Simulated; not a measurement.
**How Si2W absorbs and reflects light**

Aim: the dielectric function of Si2W, and the optical constants that follow from it.

Main program and level: unnamed code; DFT, PBE, plane-wave PAW, default files, scalar-relativistic, independent-particle optical response without local fields.

## (1) Starting point

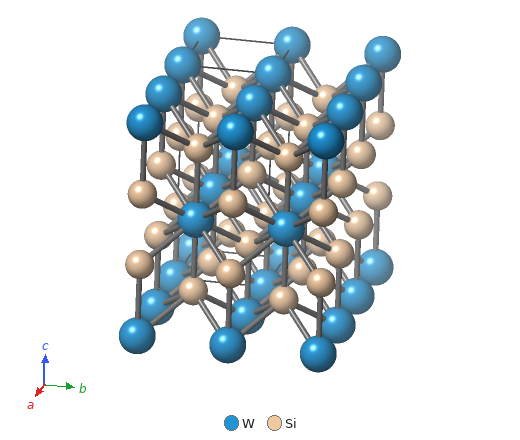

The cell as given, slightly off an axis (tungsten blue, silicon light orange). 3×2×1 cells are drawn. This picture shows the conventional cell, with its axes. Some periodic images of atoms are drawn too.

## (2) Ground state and bands

First the ground state: is it a metal or has it a gap?

This step: DFT, PBE, plane-wave PAW, default files, scalar-relativistic, ground state.

File input.yaml:

```yaml
crystal:
  lattice:
    - [-1.6069, 1.6069, 3.91495]
    - [1.6069, -1.6069, 3.91495]
    - [1.6069, 1.6069, -3.91495]
  atoms:
    - { symbol: W, position: [0.0, 0.0, 0.0] }
    - { symbol: Si, position: [0.6653, 0.6653, 0.0] }
    - { symbol: Si, position: [0.3347, 0.3347, 0.0] }
kpoints:
  mp_grid: { grid: [10, 10, 10] }
  band_path:
    path:
      - [[0.0, 0.0, 0.0], [0.0, 0.0, 0.5], [-0.08423552, 0.08423552, 0.5], [-0.29211776, 0.29211776, 0.29211776], [0.0, 0.0, 0.0], [0.5, 0.5, -0.5], [0.29211776, 0.70788224, -0.29211776], [0.0, 0.5, 0.0], [0.25, 0.25, 0.25], [0.5, 0.5, -0.08423552], [0.5, 0.5, -0.5]]
      - [[0.0, 0.0, 0.5], [0.25, 0.25, 0.25]]
    npoints: 4
scf:
  occupations: { method: fermi_dirac, width: 0.05 }
  n_extra_bands: 7
hamiltonian:
  xc: pbe
  pseudopotentials: { kind: paw }
output:
  forces: true
  stress: true
  populations: true
  write_bands: true
```

Run with:

```
dft run input.yaml --threads 4 --pin off --max-ram 8192MiB --backend cpu --events-out ev --progress --plain --runs-dir out
```

Numbers of over 12 decimals in the logs are rounded to 6 here.

Log:

```text
scf.n_extra_bands = 7 over 11 filled bands (N_el = 22.0): the run solves 18 bands
Engine: dft, x86_64-unknown-linux-gnu
Pseudopotentials: kind: paw
Pseudopotential: W, paw, valence charge 14, recommended cutoff 420 eV (normal), W.paw
Pseudopotential: Si, paw, valence charge 4, recommended cutoff 420 eV (normal), Si.paw
Functional definition: PBE
  parameter kappa = 0.804
  parameter beta = 0.066725
  exchange = pbe_x(kappa = kappa, mu = beta*pi^2/3)
  correlation = pbe_c(beta = beta)
Crystal: 3 atoms, lattice volume = 40.436 Å³
Basis set: ecut = 420 eV, 793 PW (Γ), exchange–correlation on 64×64×64 points (8 copies of the dense FFT grid, shifted against one another)
Bands: 18, of which v1, the nominal top of the filled ones, is band 11 counted from 1 (10 counted from 0)
Symmetry: 16 space group operations
Space group: I4/mmm (ITA 139), of the structure as read, at distance tolerance 3.4e-5 Å
k-points: 102 of 1000
Non-local potential: W, projectors of the file, l = 0: 3, l = 1: 2, l = 2: 2, l = 3: 1
Non-local potential: Si, projectors of the file, l = 0: 2, l = 1: 2, l = 2: 2
PAW form: soft (Blöchl's): semilocal exchange-correlation on the pseudo side does not see the compensation charge
PAW one-centre angular grid: W, 590 points (default); XC on 64 Gauss nodes
PAW one-centre angular grid: Si, 110 points (default); XC on 64 Gauss nodes
Initial density: superposition of atomic densities (neutral atoms: chi_scale 0, normalization atom), corrected by the library's trained network
Initial wavefunctions: pseudopotential atomic-orbital guess
Functional: x = pbe(κ = 0.804, μ = 0.219515), c = pbe(β = 0.066725)
SCF iter   1: F=—  HF=-11657.452980 eV  |F-HF|=—  |Δ(HF+E_count)|=         —  Δρ=3.33e-3  dr2=1.78e-3  ethr=1.77e-3  ⟨swp⟩=5.4  Hψ=10307  notcnv=0  defer=5
preconditioner: auto → Kerker (q_TF=auto, 2.465 Å⁻¹)  [metal: Δε(μ)=0.014 eV  Ē_g=9.805 eV  σ=0.050 eV  W_gap=0.07  n_scr=10 (ndim 8)  ℏωp=21.8 eV  f_vac=0.000  D(μ)=0.44/eV (n_scr^D=0)]
SCF iter   2: F=—  HF=-11657.453357 eV  |F-HF|=—  |Δ(HF+E_count)|=   3.78e-4  Δρ=1.90e-3  dr2=6.83e-4  ethr=8.07e-6  ⟨swp⟩=1.1  Hψ=2658  notcnv=0  defer=46
SCF iter   3: F=—  HF=-11657.453499 eV  |F-HF|=—  |Δ(HF+E_count)|=   1.42e-4  Δρ=2.52e-4  dr2=3.21e-5  ethr=3.11e-6  ⟨swp⟩=2.3  Hψ=2337  notcnv=0  defer=46
SCF iter   4: F=—  HF=-11657.453502 eV  |F-HF|=—  |Δ(HF+E_count)|=   3.03e-6  Δρ=9.04e-5  dr2=2.31e-6  ethr=1.46e-7  ⟨swp⟩=2.4  Hψ=2278  notcnv=0  defer=46
SCF iter   5: F=—  HF=-11657.453502 eV  |F-HF|=—  |Δ(HF+E_count)|=   7.64e-8  Δρ=1.66e-5  dr2=1.86e-7  ethr=1.05e-8  ⟨swp⟩=2.2  Hψ=2281  notcnv=0  defer=46
SCF iter   6: F=-11657.453502 eV  HF=-11657.453502 eV  |F-HF|=5.09e-9  |Δ(HF+E_count)|=   2.74e-8  Δρ=3.56e-6  dr2=7.67e-9  ethr=4.55e-10  ⟨swp⟩=7.5  Hψ=7449  notcnv=0
SCF 1 converged in 6 iterations: F = -11657.453502 eV  dr2 = 7.67e-9
  greatest PAW one-centre occupation: 0.999 electrons in one spin orbital (limit 2), on the W atom at site 0 (counted from 0), in its partial waves of l = 0
NSCF: frozen V_eff on 46 k-points
SCF converged after 6 iterations
Free energy (F): -11657.453502 eV
Harris-Foulkes:  -11657.453502 eV  (|F-HF|=5.09e-9)
Internal energy: -11657.450184 eV  (E = F + TS)
E sigma→0 (E₀):  -11657.451843 eV
Entropy (-TS):   -0.003318 eV (-1.106 meV/atom)
Fermi energy:    16.747220 eV
--- Per-component energies (eV) ---
  E_band       = -80.160148
  E_kinetic    = 541.601599
  E_local      = -946.608790  (includes V_loc(G=0)·N_el)
  E_nonlocal   = 50.701015
  E_hartree    = 371.775556
  E_xc         = -382.068728
  E_vxc        = -338.778131  (∫ρ·V_xc dr)
  E_paw        = -9588.368143  (= ΣΔE_a)
  E_vpaw       = -130.629486  (= ΣTr[D̂ρ^β])
  E_aug_tail   = -0.000067  (compensation charges beyond the density's cutoff)
  E_ewald      = -1704.482625
  E_smearing   = -0.003318  (= −TS)
  E_closure    = -0.000000  (closes the sum)
  Σ components = -11657.453502   (vs F -11657.453502, Δ=0.00e0)
--- Forces (eV/Å), atoms counted from 1 ---
  atom   1  W      0.00000000     0.00000000     0.00000000
  atom   2  Si     0.00000000    -0.00000000     0.04324578
  atom   3  Si     0.00000000     0.00000000    -0.04324578
  max |Σ_I F_I| component: 1.39e-17 eV/Å
--- Stress (GPa, compression-positive) ---
        3.194444       0.000000      -0.000000
        0.000000       3.194444       0.000000
        0.000000       0.000000       3.510844
  P = ⅓ Tr σ = 3.2999 GPa (32.999 kbar)
--- Band table (eV; the first three rows and the last of 102) ---
  k-point 0: bands = [... 7 lower, 13.4267, 13.9035, 13.9035, 17.3630, 19.4959, 19.6818, 19.8211, 19.8211, ... 3 higher]
  k-point 1: bands = [... 7 lower, 13.1576, 13.4998, 14.7024, 15.9753, 19.1657, 20.0507, 20.0928, 20.4924, ... 3 higher]
  k-point 2: bands = [... 7 lower, 11.8349, 13.7504, 14.0064, 15.0093, 19.4578, 20.4599, 20.5882, 20.6211, ... 3 higher]
  k-point 101: bands = [... 7 lower, 14.1728, 15.9073, 15.9073, 16.2486, 16.2486, 17.5410, 21.2562, 21.6331, ... 3 higher]
--- Löwdin populations: 3 sites ---
  site symbol       q [e]
     0      W     13.9102
     1     Si      3.9261
     2     Si      3.9261
  spilling = 0.010802 (of n_electrons = 22.000000)
```

Elapsed: 6.2 s, on 4 threads of Intel Xeon at 2.50GHz (Skylake/Cascade Lake), shared host; peak memory 0.41 GiB; 12 s of CPU time.

The column dr2 measures how far the density is from self-consistency, as an energy; F and HF (Harris–Foulkes) agree once it is small.

Read-outs, printed or worked out from the files:

* free energy: -11657.4535 eV
* Fermi energy: 16.75 eV
* electrons: 22
* symmetry operations: 16
* pressure: 3.300 GPa
* volume: 40.44 Å³
* gap on the path: 0 eV

There are states at the Fermi level within the smearing, so the occupations stay smeared and the carriers get a Drude term. The cell is left with a pressure of 3.3 GPa and forces up to 0.04 eV/Å, as it stands unrelaxed at this level.

Electronic bands along the path, in eV, zero at the Fermi level; # counts the bands kept:

| point | #4 | #5 | #6 | #7 | #8 | #9 | #10 | #11 |
| --- | --- | --- | --- | --- | --- | --- | --- | --- |
| Γ | -3.32 | -2.84 | -2.84 | 0.62 | 2.75 | 2.94 | 3.07 | 3.07 |
| X | -5.49 | -5.01 | -3.25 | -1.76 | 2.80 | 2.98 | 3.13 | 3.91 |
| Y | -5.13 | -4.08 | -3.11 | -2.32 | 1.98 | 2.14 | 3.04 | 5.15 |
| S | -3.05 | -2.70 | -2.47 | -0.32 | 1.80 | 2.53 | 3.54 | 4.40 |
| Γ | -3.32 | -2.84 | -2.84 | 0.62 | 2.75 | 2.94 | 3.07 | 3.07 |
| Z | -2.57 | -0.84 | -0.84 | -0.50 | -0.50 | 0.79 | 4.51 | 4.89 |
| S1 | -3.05 | -2.70 | -2.47 | -0.32 | 1.80 | 2.53 | 3.54 | 4.40 |
| N | -4.86 | -2.80 | -2.76 | -0.43 | 2.71 | 2.79 | 3.94 | 4.43 |
| P | -6.58 | -3.02 | -2.43 | -2.43 | 0.09 | 2.98 | 3.63 | 4.10 |
| Y1 | -5.13 | -4.08 | -3.11 | -2.32 | 1.98 | 2.14 | 3.04 | 5.15 |
| Z | -2.57 | -0.84 | -0.84 | -0.50 | -0.50 | 0.79 | 4.51 | 4.89 |
| jump to X | -5.49 | -5.01 | -3.25 | -1.76 | 2.80 | 2.98 | 3.13 | 3.91 |
| P | -6.58 | -3.02 | -2.43 | -2.43 | 0.09 | 2.98 | 3.63 | 4.10 |

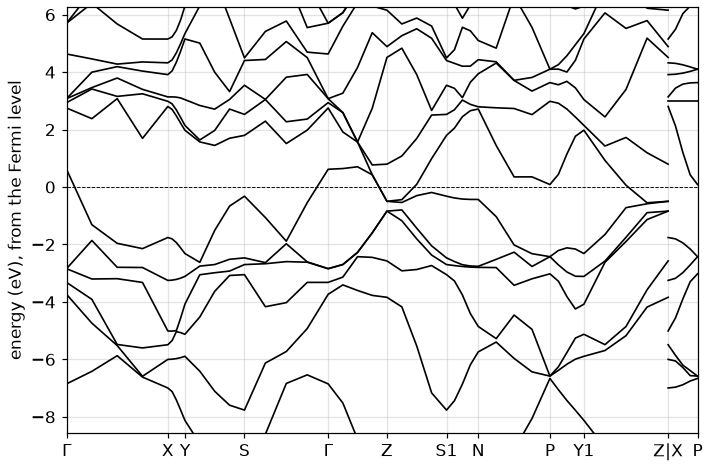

Electronic bands along the path.

## (3) Spectrum

With the density converged, the vertical transitions are summed over the zone.

This step: DFT, PBE, plane-wave PAW, default files, scalar-relativistic, independent-particle optical response without local fields.

input.yaml, the sections that differ from step 2:

```yaml
kpoints:
  mp_grid: { grid: [14, 14, 14] }
scf:
  occupations: { method: fermi_dirac, width: 0.05 }
output:
  optics:
    e_range: [0, 14]
    de: 0.05
    sigma: 0.1
    drude_damping: 0.05
    nscf_kmesh: { grid: [20, 20, 20] }
    bands: { spectra_wanted_up_to: 14 }
# crystal, hamiltonian: as in step 2
```

Log:

```text
[...]
Crystal: 3 atoms, lattice volume = 40.436 Å³
Basis set: ecut = 420 eV, 793 PW (Γ)
Bands: 15, of which v1, the nominal top of the filled ones, is band 11 counted from 1 (10 counted from 0)
Symmetry: 16 space group operations
[...]
k-points: 244 of 2744
[...]
SCF iter   1: F=—  HF=-11657.455428 eV  |F-HF|=—  |Δ(HF+E_count)|=         —  Δρ=3.44e-3  dr2=1.96e-3  ethr=1.77e-3  ⟨swp⟩=5.4  Hψ=21448  notcnv=0
[...]
SCF iter   8: F=-11657.455863 eV  HF=-11657.455863 eV  |F-HF|=3.64e-12  |Δ(HF+E_count)|=  7.28e-12  Δρ=2.81e-8  dr2=2.46e-13  ethr=1.00e-12  ⟨swp⟩=2.6  Hψ=7670  notcnv=0
SCF 1 converged in 8 iterations: F = -11657.455863 eV  dr2 = 2.46e-13
[...]
NSCF: frozen V_eff on 641 k-points
output.optics: what the bands over the 32 summed would add to eps1, eps2 and the energy-loss function is held between a lower and an upper bound (6 Lanczos steps). eps1, eps2 and their loss function (loss_summed_bands) are given on every row as the summed bands alone make them. Along an axis, on a row where the two bounds hold the loss function to about 1 % of the greater of itself and 0.5 % of |1/eps|, its cell (loss_completed) is given, with the completed eps1 and eps2 that it is formed of (a cell that is left empty reads nan in the table and null in the record). The two bounds hold it so along every axis on all 280 rows up to 14.000 eV. [rest of the remark cut]
SCF converged after 8 iterations
Free energy (F): -11657.455863 eV
[...]
Internal energy: -11657.453919 eV  (E = F + TS)
E sigma→0 (E₀):  -11657.454891 eV
Entropy (-TS):   -0.001945 eV (-0.648 meV/atom)
Fermi energy:    16.749226 eV
[...]
--- Band table (eV; the first three rows and the last of 244) ---
  k-point 0: bands = [... 7 lower, 13.4232, 13.9036, 13.9036, 17.3586, 19.4983, 19.6835, 19.8201, 19.8201]
  k-point 1: bands = [... 7 lower, 13.4597, 13.4881, 14.4375, 16.5575, 19.2752, 19.9433, 19.9774, 20.1636]
  k-point 2: bands = [... 7 lower, 12.5959, 13.5794, 14.9773, 15.0492, 19.1415, 20.2366, 20.2920, 20.8762]
  k-point 243: bands = [... 7 lower, 14.1732, 15.9083, 15.9083, 16.2469, 16.2469, 17.5363, 21.2564, 21.6337]
```

The job ended after 4.2 min (4 threads; peak memory 2.8 GiB).

Read-outs, printed or worked out from the files:

```
main peak of the optical conductivity above 1 eV, first axis : 5.068 eV
Drude plasma energy, first axis                              : 2.621 eV
bands summed                                                 : 32
spectra valid up to                                          : 22.78 eV
program's estimate of the k-sum error in Im epsilon          : 0.02 %
electrons in the f-sum                                       : 18.99
```

The Im ε has structure finer than the step of the table below, so its rows give means over 0.5 eV, whole bins alone (the curve runs from 0.3 to 14 eV). Peaks (eV: height): E ∥ x or y 4.00: 30.6, 5.05: 32.6; E ∥ z 2.70: 46.0, 4.85: 26.6.

Im ε against photon energy; means over each step:

| photon energy (eV) | E ∥ x or y | E ∥ z |
| --- | --- | --- |
| 1.0 | 3.46 | 1.76 |
| 1.5 | 5.84 | 7.66 |
| 2.0 | 5.91 | 15.4 |
| 2.5 | 17.2 | 42.5 |
| 3.0 | 18.4 | 40.0 |
| 3.5 | 18.3 | 24.5 |
| 4.0 | 29.0 | 20.3 |
| 4.5 | 27.1 | 21.8 |
| 5.0 | 31.0 | 23.3 |
| 5.5 | 26.7 | 18.9 |
| 6.0 | 22.3 | 18.1 |
| 6.5 | 19.0 | 17.9 |
| 7.0 | 13.4 | 19.0 |
| 7.5 | 7.46 | 10.6 |
| 8.0 | 6.19 | 7.12 |
| 8.5 | 4.64 | 5.14 |
| 9.0 | 3.73 | 3.85 |
| 9.5 | 3.69 | 2.93 |
| 10.0 | 2.88 | 2.21 |
| 10.5 | 2.02 | 1.53 |
| 11.0 | 1.84 | 1.45 |
| 11.5 | 1.40 | 0.959 |
| 12.0 | 1.30 | 0.845 |
| 12.5 | 1.10 | 0.728 |
| 13.0 | 1.07 | 0.675 |
| 13.5 | 0.914 | 0.591 |

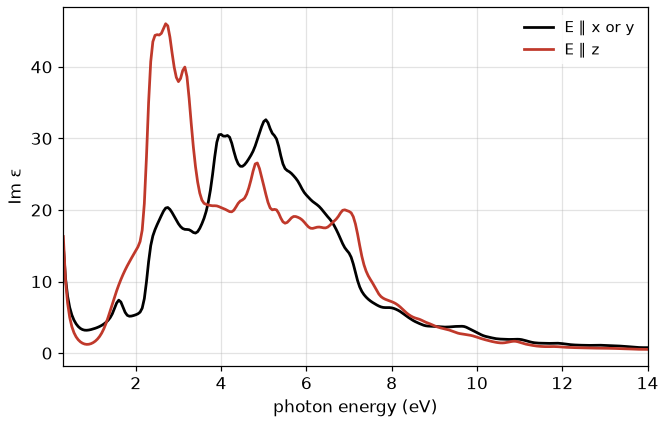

Im ε against photon energy.

The Re ε by photon energy:

| photon energy (eV) | E ∥ x or y | E ∥ z |
| --- | --- | --- |
| 1 | 16.8 | 23.1 |
| 2 | 24.6 | 38.1 |
| 3 | 18.4 | 8.68 |
| 4 | 16.7 | 3.59 |
| 5 | 5.01 | -3.01 |
| 6 | -7.61 | -3.87 |
| 7 | -13.2 | -9.49 |
| 8 | -8.58 | -10.2 |
| 9 | -6.18 | -7.82 |
| 10 | -5.65 | -6.01 |
| 11 | -4.05 | -4.47 |
| 12 | -3.13 | -3.22 |
| 13 | -2.43 | -2.40 |
| 14 | -2.00 | -1.86 |

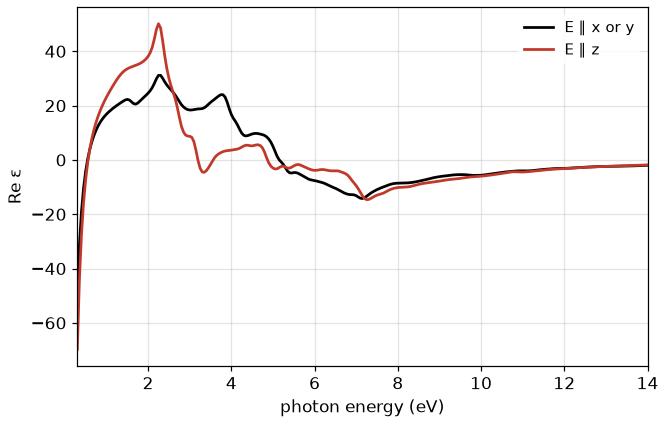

Re ε, plotted against photon energy.

(Continued in part 2 of 2.)

[Logs are printed without paths, hosts, clocks, repeated set-up lines and the standing remarks that a program may print on its own settings, such as how far it seeks lower states.]

[Hosts, paths, dates, database ids (printed as entryN), source tags and the programs' standing remarks are cut or masked in the printed files.]
